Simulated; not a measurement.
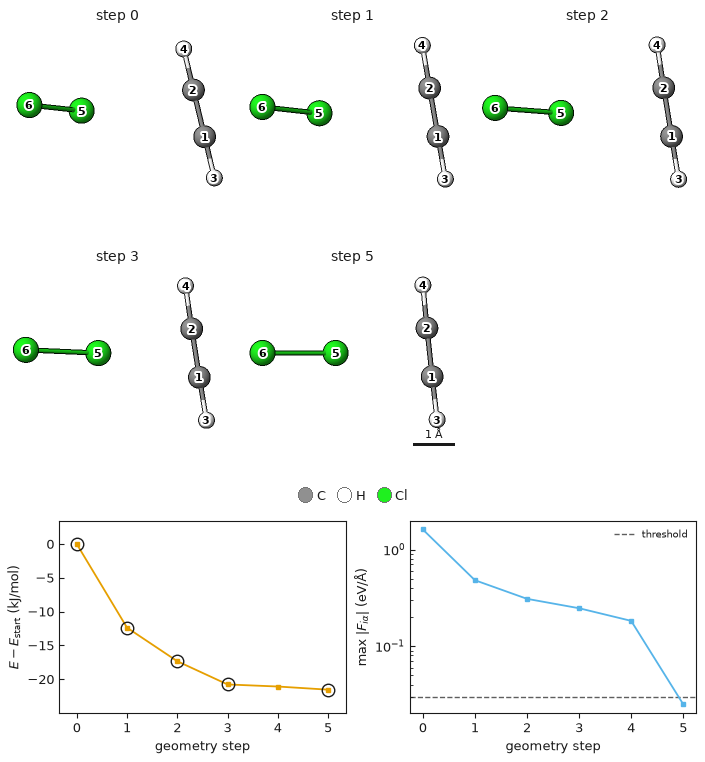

Frames of a relaxation of C2H2Cl2 (coarse preliminary run), marked on the history of the run. The picture is a ball-and-stick view, seen from a free direction.

The calculation used an electronic-structure code, RKS PBE-D4/def2-SVP. Set-up: force threshold 0.03 eV/Å; at most 250 steps.

**What happens along the run?**

After 5 geometry steps the energy has fallen by 21.5 kJ/mol. The largest force component goes from 1.6 to 0.025 eV/Å. The largest move after the best rigid fit is that of Cl5, 0.53 Å. By element the largest moves are Cl 0.53 Å, H 0.33 Å, C 0.19 Å. Among the contacts that change: Cl5–Cl6 2.016 → 2.110 Å, C1–H3 1.050 → 1.083 Å, C1–C2 1.194 → 1.225 Å. From step 0 to 1: H4 moves most (0.14 Å), energy −12.4 kJ/mol. From step 1 to 2: Cl5 moves most (0.19 Å), energy −4.96 kJ/mol. From step 2 to 3: Cl5 moves most (0.20 Å), energy −3.43 kJ/mol. From step 3 to 5: H3 moves most (0.12 Å), energy −0.77 kJ/mol.

```json
{"step": "0", "E − E(0), kJ/mol": "0.00", "largest force component, eV/Å": "1.6126"}
{"step": "1", "E − E(0), kJ/mol": "-12.37", "largest force component, eV/Å": "0.4813"}
{"step": "2", "E − E(0), kJ/mol": "-17.33", "largest force component, eV/Å": "0.3088"}
{"step": "3", "E − E(0), kJ/mol": "-20.77", "largest force component, eV/Å": "0.2468"}
{"step": "4", "E − E(0), kJ/mol": "-21.07", "largest force component, eV/Å": "0.1826"}
{"step": "5", "E − E(0), kJ/mol": "-21.54", "largest force component, eV/Å": "0.0250"}
```

Limits of the set-up: the start holds two separate molecules, 3.1 Å apart at their closest, whose relative position is a soft coordinate.

Time and hardware: the run behind this (6 atoms in its input) needed 3.8 s (wall time) on 4 threads of Arm Neoverse V1. The command was `dft run in.yaml --threads 4 --pin off --events-out ev --progress --plain --max-ram 9574MiB`. The host was shared, and the program was a development build.
